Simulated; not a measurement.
Run report: AlNH₅Br, nudged elastic band

AlNH₅Br, computed with RHF/def2-SVP.

It belongs to a series of runs on one base structure; here: band between the two ends. Figures and captions count atoms from 1; the log counts them from 0 in places.

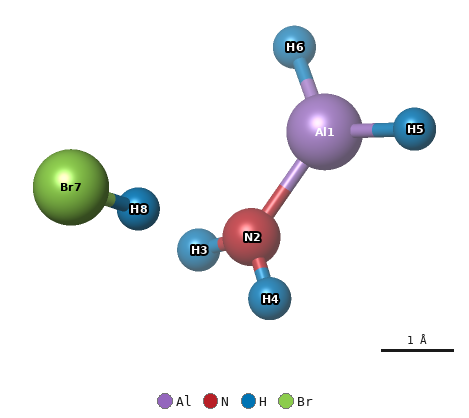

The starting structure (ball-and-stick view, seen at a tilt; atoms are numbered from 1 in the order of the input). Sticks mark near contacts. Bond lengths as drawn: Al–H 1.58 Å, Al–N 1.79 Å, Br–H 1.42 Å and H–N 1.00 Å.

Input file
```yaml
crystal:
  periodic: [false, false, false]
  atoms:
    - { symbol: Al, position_ang: [0.051737, -0.48974, 0.098826] }
    - { symbol: "N", position_ang: [0.001932, -0.065338, 1.832889] }
    - { symbol: H, position_ang: [-0.81246, -0.165315, 2.411574] }
    - { symbol: H, position_ang: [0.815084, 0.020315, 2.415691] }
    - { symbol: H, position_ang: [1.453238, -0.487602, -0.620926] }
    - { symbol: H, position_ang: [-1.310735, -0.822256, -0.618696] }
    - { symbol: Br, position_ang: [-0.431903, 3.61899, 1.8413] }
    - { symbol: H, position_ang: [-0.274694, 2.209646, 1.88204] }
basis:
  gaussian: { orbitals: def2-SVP }
hamiltonian:
  xc: hf
neb:
  order_check: false
  images: 9
  f_tol: 0.05
  max_iterations: 60
  final_atoms:
    - { symbol: Al, position_ang: [-0.06882352, 0.54163901, 0.0973959] }
    - { symbol: "N", position_ang: [-0.03261267, 0.19409598, 2.14531541] }
    - { symbol: H, position_ang: [-0.77463923, -0.42489498, 2.43494935] }
    - { symbol: H, position_ang: [0.84194769, -0.20953422, 2.44509716] }
    - { symbol: H, position_ang: [1.37391075, 0.04999034, -0.33442076] }
    - { symbol: H, position_ang: [-1.36242198, -0.26212943, -0.33801132] }
    - { symbol: Br, position_ang: [-0.33320859, 2.86201546, 0.15475836] }
    - { symbol: H, position_ang: [-0.15195345, 1.06751783, 2.63761391] }
  initial_path:
    images:
      - { positions_ang: [[0.051737, -0.48974, 0.098826], [0.001932, -0.065338, 1.832889], [-0.81246, -0.165315, 2.411574], [0.815084, 0.020315, 2.415691], [1.453238, -0.487602, -0.620926], [-1.310735, -0.822256, -0.618696], [-0.431903, 3.61899, 1.8413], [-0.274694, 2.209646, 1.88204]] }
      - { positions_ang: [[0.04229568, -0.40204877, 0.08362265], [0.00103801, -0.04213275, 1.92441254], [-0.82609836, -0.17192496, 2.49516061], [0.82652225, 0.08572364, 2.49463904], [1.43418041, -0.40678049, -0.64720394], [-1.31739433, -0.67563499, -0.64705348], [-0.41394506, 3.40181459, 1.62521665], [-0.25439959, 2.02968374, 1.91390392]] }
      - { positions_ang: [[0.03285437, -0.31435754, 0.06841931], [0.00014402, -0.0189275, 2.01593609], [-0.83973673, -0.17853491, 2.57874721], [0.8379605, 0.15113228, 2.57358709], [1.41512282, -0.32595898, -0.67348188], [-1.32405367, -0.52901399, -0.67541095], [-0.39598713, 3.18463917, 1.40913329], [-0.23410518, 1.84972147, 1.94576785]] }
      - { positions_ang: [[0.02341305, -0.22666631, 0.05321596], [-0.00074998, 0.00427775, 2.10745963], [-0.85337509, -0.18514487, 2.66233382], [0.84939875, 0.21654092, 2.65253513], [1.39606524, -0.24513747, -0.69975983], [-1.330713, -0.38239298, -0.70376843], [-0.37802919, 2.96746376, 1.19304994], [-0.21381077, 1.66975921, 1.97763177]] }
      - { positions_ang: [[0.01397173, -0.13897508, 0.03801262], [-0.00164397, 0.027483, 2.19898318], [-0.86701345, -0.19175483, 2.74592042], [0.860837, 0.28194956, 2.73148317], [1.37700765, -0.16431597, -0.72603777], [-1.33737234, -0.23577198, -0.7321259], [-0.36007125, 2.75028834, 0.97696659], [-0.19351636, 1.48979694, 2.00949569]] }
      - { positions_ang: [[0.00453041, -0.05128385, 0.02280927], [-0.00253796, 0.05068825, 2.29050672], [-0.88065182, -0.19836478, 2.82950703], [0.87227525, 0.3473582, 2.81043122], [1.35795006, -0.08349446, -0.75231571], [-1.34403167, -0.08915097, -0.76048338], [-0.34211332, 2.53311293, 0.76088323], [-0.17322195, 1.30983468, 2.04135962]] }
      - { positions_ang: [[-0.01014037, 0.06730073, 0.0377266], [-0.0085529, 0.07936979, 2.26146846], [-0.8594493, -0.24367082, 2.75059549], [0.86620974, 0.23597972, 2.7373644], [1.3611422, -0.0567975, -0.66873672], [-1.34770974, -0.12374666, -0.67598897], [-0.34033237, 2.59889343, 0.63965826], [-0.16896825, 1.26137131, 2.16061048]] }
      - { positions_ang: [[-0.02481116, 0.1858853, 0.05264392], [-0.01456784, 0.10805134, 2.2324302], [-0.83824678, -0.28897686, 2.67168396], [0.86014422, 0.12460123, 2.66429759], [1.36433434, -0.03010054, -0.58515773], [-1.3513878, -0.15834236, -0.59149456], [-0.33855143, 2.66467394, 0.51843328], [-0.16471455, 1.21290794, 2.27986133]] }
      - { positions_ang: [[-0.03948195, 0.30446987, 0.06756125], [-0.02058279, 0.13673289, 2.20339193], [-0.81704426, -0.3342829, 2.59277242], [0.85407871, 0.01322275, 2.59123078], [1.36752647, -0.00340358, -0.50157874], [-1.35506586, -0.19293805, -0.50700014], [-0.33677048, 2.73045444, 0.39720831], [-0.16046085, 1.16444457, 2.39911219]] }
      - { positions_ang: [[-0.05415273, 0.42305444, 0.08247858], [-0.02659773, 0.16541444, 2.17435367], [-0.79584174, -0.37958894, 2.51386088], [0.8480132, -0.09815573, 2.51816397], [1.37071861, 0.02329338, -0.41799975], [-1.35874392, -0.22753374, -0.42250573], [-0.33498954, 2.79623495, 0.27598333], [-0.15620715, 1.1159812, 2.51836305]] }
      - { positions_ang: [[-0.06882352, 0.54163901, 0.0973959], [-0.03261267, 0.19409598, 2.14531541], [-0.77463923, -0.42489498, 2.43494935], [0.84194769, -0.20953422, 2.44509716], [1.37391075, 0.04999034, -0.33442076], [-1.36242198, -0.26212943, -0.33801132], [-0.33320859, 2.86201546, 0.15475836], [-0.15195345, 1.06751783, 2.63761391]] }
```

Launched with:
```bash
dft run input.yaml --threads 1 --pin off --max-ram 2048MiB --backend cpu --events-out ev --progress --plain --runs-dir out
```

Log
```
Engine: dft, aarch64-unknown-linux-gnu
Functional definition: HF
  exchange = exact_x
  correlation = 0
926 factors; integrals over basis functions are off by at most 3.9e-4 eV
mean field evaluation 1: about -78129.2541 eV, gradient 3.2e1 eV
mean field evaluation 2: about -78129.2864 eV, gradient 3.2e1 eV
mean field evaluation 4: about -78131.7159 eV, gradient 2.5e0 eV
mean field evaluation 8: about -78131.7444 eV, gradient 1.5e-1 eV
mean field -78131.74455087 eV, -2871.2886526458 hartree, gradient 6.0e-6 eV, S^2 0.000000; 0 other end points of the search recorded, 0 dependent functions left out
the calculation of the forces begins
reference -78131.74455087 eV, -2871.2886526458 hartree; 30, 30 occupied and 59, 59 virtual orbitals, 926 factors
924 factors; integrals over basis functions are off by at most 1.1e-3 eV
mean field evaluation 16: about -78133.8186 eV, gradient 2.3e0 eV
mean field -78133.83762656 eV, -2871.3655717586 hartree, gradient 1.5e-5 eV, S^2 0.000000; 0 other end points of the search recorded, 0 dependent functions left out
[... from here on the field's lines of each further geometry are left out, up to the last ...]
NEB iter   1: max|band force component| = 4.251e0 eV/Å  barrier→ = 1.1821 eV  barrier← = 3.2752 eV  Δτ_max = 0.2000 Å  (361 SCF iters)
NEB iter   2: max|band force component| = 2.429e0 eV/Å  barrier→ = 0.2410 eV  barrier← = 2.3341 eV  Δτ_max = 0.2000 Å  (266 SCF iters)
NEB iter   3: max|band force component| = 4.274e0 eV/Å  barrier→ = 0.1903 eV  barrier← = 2.2833 eV  Δτ_max = 0.1002 Å  (263 SCF iters)
NEB iter   4: max|band force component| = 1.509e0 eV/Å  barrier→ = 0.1580 eV  barrier← = 2.2511 eV  Δτ_max = 0.2000 Å  (268 SCF iters)
NEB iter   5: max|band force component| = 8.006e-1 eV/Å  barrier→ = 0.1214 eV  barrier← = 2.2145 eV  Δτ_max = 0.2000 Å  (267 SCF iters)
NEB iter   6: max|band force component| = 6.054e-1 eV/Å  barrier→ = 0.2357 eV  barrier← = 2.3288 eV  Δτ_max = 0.1990 Å  (262 SCF iters)
NEB iter   7: max|band force component| = 2.633e0 eV/Å  barrier→ = 0.4170 eV  barrier← = 2.5100 eV  Δτ_max = 0.0985 Å  (257 SCF iters)
NEB iter   8: max|band force component| = 3.786e-1 eV/Å  barrier→ = 0.2431 eV  barrier← = 2.3362 eV  CI = image 4  Δτ_max = 0.0694 Å  (273 SCF iters)
NEB iter   9: max|band force component| = 2.550e-1 eV/Å  barrier→ = 0.2182 eV  barrier← = 2.3113 eV  CI = image 4  Δτ_max = 0.1128 Å  (273 SCF iters)
NEB iter  10: max|band force component| = 2.707e-1 eV/Å  barrier→ = 0.2121 eV  barrier← = 2.3051 eV  CI = image 4  Δτ_max = 0.0539 Å  (265 SCF iters)
NEB iter  11: max|band force component| = 2.511e-1 eV/Å  barrier→ = 0.2045 eV  barrier← = 2.2976 eV  CI = image 4  Δτ_max = 0.0562 Å  (270 SCF iters)
NEB iter  12: max|band force component| = 2.045e-1 eV/Å  barrier→ = 0.2008 eV  barrier← = 2.2939 eV  CI = image 4  Δτ_max = 0.0599 Å  (261 SCF iters)
NEB iter  13: max|band force component| = 1.603e-1 eV/Å  barrier→ = 0.1976 eV  barrier← = 2.2907 eV  CI = image 4  Δτ_max = 0.0242 Å  (258 SCF iters)
the calculation of the forces begins
reference -78133.80277574 eV, -2871.3642910147 hartree; 30, 30 occupied and 59, 59 virtual orbitals, 926 factors
926 factors; integrals over basis functions are off by at most 1.1e-3 eV
mean field -78131.54744872 eV, -2871.2814092756 hartree, gradient 1.2e-5 eV, S^2 0.000000; 1 other end points of the search recorded, 0 dependent functions left out
the calculation of the forces begins
reference -78131.54744872 eV, -2871.2814092756 hartree; 30, 30 occupied and 59, 59 virtual orbitals, 926 factors
NEB iter  14: max|band force component| = 4.673e-2 eV/Å  barrier→ = 0.1971 eV  barrier← = 2.2902 eV  CI = image 4  Δτ_max = 0.0000 Å  (527 SCF iters)
```

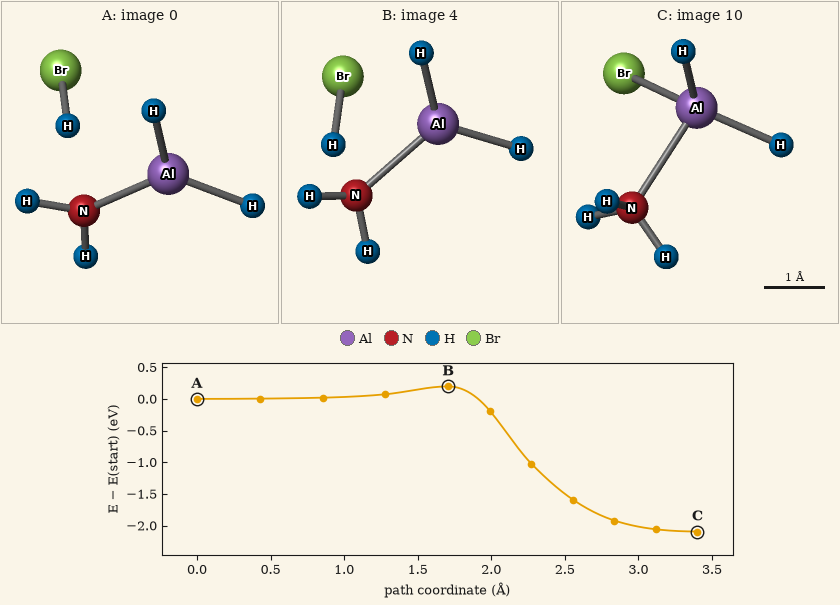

Images of the last band (counted from 0; ball-and-stick, seen at a tilt) above the energy along the path; the line is a cubic interpolation that uses the forces. The highest image is number 4, 0.197 eV above the start and 2.290 eV above the end (the climbing image); the end lies 2.093 eV below the start. The path is 3.40 Å long. The band converged in 14 iterations.

```
Total energy: -78131.54744872 eV, -2871.2814092756 hartree
Atom 0 at    -0.003012    -0.058578     0.205259 Å, force     0.007412     0.001371     0.003468 eV/Å
Atom 1 at    -0.017549     0.087723     2.045851 Å, force    -0.012174    -0.003229     0.018115 eV/Å
Atom 2 at    -0.804635    -0.243074     2.578816 Å, force    -0.000454    -0.003200    -0.004817 eV/Å
Atom 3 at     0.819489    -0.065066     2.583229 Å, force     0.008314     0.001631    -0.011834 eV/Å
Atom 4 at     1.408082    -0.077868    -0.481412 Å, force     0.003408    -0.003247    -0.001960 eV/Å
Atom 5 at    -1.372373    -0.410608    -0.476081 Å, force    -0.004343     0.003068    -0.001759 eV/Å
Atom 6 at    -0.343507     2.929780     0.970726 Å, force    -0.001133    -0.000521    -0.004290 eV/Å
Atom 7 at    -0.194294     1.656391     1.816311 Å, force    -0.001030     0.004127     0.003078 eV/Å
Dipole moment:     0.071839    -0.632442     0.429650 e Å
this run last wrote the band of iteration 14 to [file]
```

The last band as extended XYZ (Å, eV, eV/Å)
```
8
Properties=species:S:1:pos:R:3:forces:R:3 image=0 energy=-78131.74455
Al    0.0517   -0.4897    0.0988    0.0067   0.0098   0.0230
N     0.0019   -0.0653    1.8329   -0.0070  -0.0110  -0.0067
H    -0.8125   -0.1653    2.4116    0.0110  -0.0038  -0.0082
H     0.8151    0.0203    2.4157   -0.0116   0.0053  -0.0169
H     1.4532   -0.4876   -0.6209   -0.0099  -0.0035   0.0048
H    -1.3107   -0.8223   -0.6187    0.0069   0.0032   0.0041
Br   -0.4319    3.6190    1.8413    0.0001  -0.0268   0.0011
H    -0.2747    2.2096    1.8820    0.0038   0.0268  -0.0011
8
Properties=species:S:1:pos:R:3:forces:R:3 image=1 energy=-78131.74032
Al    0.0417   -0.4008    0.1365    0.0001  -0.0029  -0.0013
N     0.0095   -0.1249    1.8998    0.0004   0.0015  -0.0016
H    -0.7988   -0.2650    2.4780   -0.0004   0.0032  -0.0032
H     0.8287   -0.0782    2.4779   -0.0012   0.0038  -0.0025
H     1.4374   -0.3483   -0.5907    0.0008  -0.0076  -0.0018
H    -1.3295   -0.6614   -0.5925    0.0009  -0.0089  -0.0018
Br   -0.4323    3.5346    1.5587   -0.0004   0.0062   0.0132
H    -0.2645    2.1627    1.8751   -0.0002   0.0047  -0.0011
8
Properties=species:S:1:pos:R:3:forces:R:3 image=2 energy=-78131.72522
Al    0.0302   -0.3044    0.1820   -0.0002  -0.0230  -0.0047
N     0.0128   -0.1522    1.9628    0.0058  -0.0069  -0.0472
H    -0.7916   -0.3309    2.5355    0.0110  -0.0001   0.0143
H     0.8384   -0.1425    2.5334   -0.0134  -0.0038   0.0165
H     1.4219   -0.2090   -0.5483   -0.0014  -0.0140  -0.0023
H    -1.3474   -0.5206   -0.5491    0.0053  -0.0162  -0.0027
Br   -0.4156    3.3820    1.2732   -0.0029   0.0336   0.0235
H    -0.2565    2.0962    1.8531   -0.0043   0.0304   0.0024
8
Properties=species:S:1:pos:R:3:forces:R:3 image=3 energy=-78131.67151
Al    0.0150   -0.1939    0.2132    0.0158  -0.0799   0.0088
N     0.0050   -0.0911    2.0086   -0.0007  -0.0932  -0.0172
H    -0.7956   -0.3109    2.5732    0.0043  -0.0274   0.0053
H     0.8321   -0.1237    2.5765    0.0069  -0.0220  -0.0006
H     1.4078   -0.0930   -0.5109    0.0000  -0.0243  -0.0097
H    -1.3650   -0.4242   -0.5054    0.0037  -0.0207  -0.0105
Br   -0.3744    3.1356    1.0712   -0.0153   0.1168   0.0336
H    -0.2327    1.9199    1.8163   -0.0146   0.1506  -0.0097
8
Properties=species:S:1:pos:R:3:forces:R:3 image=4 energy=-78131.54745
Al   -0.0030   -0.0586    0.2053    0.0074   0.0014   0.0035
N    -0.0175    0.0877    2.0459   -0.0122  -0.0032   0.0181
H    -0.8046   -0.2431    2.5788   -0.0005  -0.0032  -0.0048
H     0.8195   -0.0651    2.5832    0.0083   0.0016  -0.0118
H     1.4081   -0.0779   -0.4814    0.0034  -0.0032  -0.0020
H    -1.3724   -0.4106   -0.4761   -0.0043   0.0031  -0.0018
Br   -0.3435    2.9298    0.9707   -0.0011  -0.0005  -0.0043
H    -0.1943    1.6564    1.8163   -0.0010   0.0041   0.0031
8
Properties=species:S:1:pos:R:3:forces:R:3 image=5 energy=-78131.93155
Al   -0.0117    0.0152    0.1712   -0.0847   0.8508  -0.4027
N    -0.0322    0.2038    2.0646   -0.1610   1.1081   0.2052
H    -0.8089   -0.2046    2.5705    0.0169   0.2868  -0.1310
H     0.8071   -0.0346    2.5783   -0.0569   0.2865  -0.1338
H     1.4128   -0.1007   -0.4676    0.0306  -0.0833   0.0712
H    -1.3723   -0.4246   -0.4665   -0.0117  -0.0798   0.0749
Br   -0.3343    2.9186    0.8990    0.0082  -0.1211  -0.5869
H    -0.1683    1.4457    1.8933    0.2586  -2.2478   0.9030
8
Properties=species:S:1:pos:R:3:forces:R:3 image=6 energy=-78132.76609
Al   -0.0268    0.1608    0.1263   -0.1340   1.2614  -0.3901
N    -0.0350    0.2276    2.0824   -0.0706   0.2459   0.1827
H    -0.8146   -0.1957    2.5637   -0.0432   0.1321  -0.0256
H     0.8100   -0.0236    2.5731    0.0292   0.1564  -0.0287
H     1.4105   -0.0928   -0.4584   -0.0320  -0.0176   0.1067
H    -1.3668   -0.4187   -0.4588    0.0368   0.0008   0.1114
Br   -0.3331    2.8757    0.7933    0.0375  -0.3920  -1.0552
H    -0.1520    1.2855    2.0209    0.1762  -1.3870   1.0989
8
Properties=species:S:1:pos:R:3:forces:R:3 image=7 energy=-78133.33392
Al   -0.0430    0.3149    0.0959   -0.0942   0.8491  -0.1765
N    -0.0337    0.2093    2.1011   -0.0014  -0.0728   0.1488
H    -0.8153   -0.2270    2.5621   -0.0163  -0.1224   0.0064
H     0.8180   -0.0494    2.5716    0.0445  -0.1105  -0.0016
H     1.3966   -0.0631   -0.4456   -0.0927   0.0957   0.0974
H    -1.3536   -0.3904   -0.4473    0.0704   0.1255   0.0995
Br   -0.3308    2.8032    0.6449    0.0441  -0.4239  -0.9444
H    -0.1460    1.2211    2.1599    0.0455  -0.3407   0.7704
8
Properties=species:S:1:pos:R:3:forces:R:3 image=8 energy=-78133.66423
Al   -0.0537    0.4162    0.0813   -0.0272   0.2539  -0.0362
N    -0.0331    0.2003    2.1220    0.0039   0.0026   0.0681
H    -0.8071   -0.2869    2.5450    0.0177  -0.1307  -0.0327
H     0.8243   -0.1069    2.5533    0.0119  -0.1351  -0.0402
H     1.3829   -0.0193   -0.4260   -0.0393   0.0786   0.0671
H    -1.3457   -0.3464   -0.4295    0.0194   0.0918   0.0659
Br   -0.3326    2.7773    0.4743    0.0070  -0.0824  -0.5180
H    -0.1428    1.1844    2.3222    0.0065  -0.0785   0.4259
8
Properties=species:S:1:pos:R:3:forces:R:3 image=9 energy=-78133.80278
Al   -0.0613    0.4809    0.0845   -0.0054   0.0520   0.0050
N    -0.0326    0.1984    2.1367    0.0014   0.0031   0.0181
H    -0.7948   -0.3524    2.5011    0.0071  -0.0466  -0.0373
H     0.8294   -0.1727    2.5061    0.0041  -0.0486  -0.0403
H     1.3781    0.0217   -0.3893   -0.0032   0.0230   0.0417
H    -1.3499   -0.3049   -0.3942   -0.0030   0.0249   0.0402
Br   -0.3389    2.8091    0.3089   -0.0040   0.0254  -0.1825
H    -0.1378    1.1386    2.4889    0.0030  -0.0334   0.1551
8
Properties=species:S:1:pos:R:3:forces:R:3 image=10 energy=-78133.83763
Al   -0.0688    0.5416    0.0974    0.0066  -0.0044  -0.0002
N    -0.0326    0.1941    2.1453   -0.0048   0.0071  -0.0026
H    -0.7746   -0.4249    2.4349    0.0012  -0.0048   0.0035
H     0.8419   -0.2095    2.4451    0.0013  -0.0031  -0.0004
H     1.3739    0.0500   -0.3344   -0.0052   0.0022   0.0015
H    -1.3624   -0.2621   -0.3380    0.0013   0.0028   0.0014
Br   -0.3332    2.8620    0.1548   -0.0004   0.0004  -0.0004
H    -0.1520    1.0675    2.6376    0.0001  -0.0002  -0.0029
```

Results in brief

```csv
quantity,value
outcome,converged
"highest image above the start",0.197 eV
"highest image above the end",2.290 eV
hardware,"1 thread of Arm Neoverse V1, 24 GiB of memory available, shared host"
wall time,3.5 min
peak memory,0.17 GiB
```

Whether the highest image is a saddle point, and of what order, was not checked.
